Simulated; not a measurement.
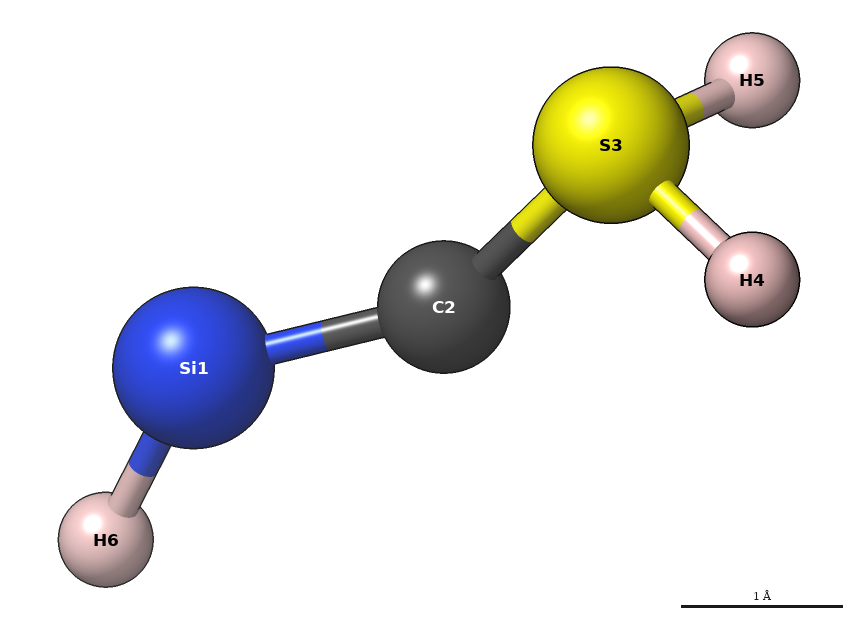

Atoms carry their numbers in the input. State: charge +1, singlet. The geometry was computed by an optimisation with PBE0-D4/def2-TZVP. No frequency run is at hand to confirm it as a minimum.

Estimate the angles C2–Si1–H6, Si1–C2–S3, C2–S3–H4, H4–S3–H5.

```json
{"angle": "C2–Si1–H6", "degrees": "129.0"}
{"angle": "Si1–C2–S3", "degrees": "146.2"}
{"angle": "C2–S3–H4", "degrees": "104.4"}
{"angle": "H4–S3–H5", "degrees": "94.4"}
```

The PBE0-D4/def2-TZVP run behind this (6 atoms in its input) took 24 s (wall time) on 2 threads of Intel Xeon Platinum 8259CL. The host was shared with other jobs. The program was a development build.
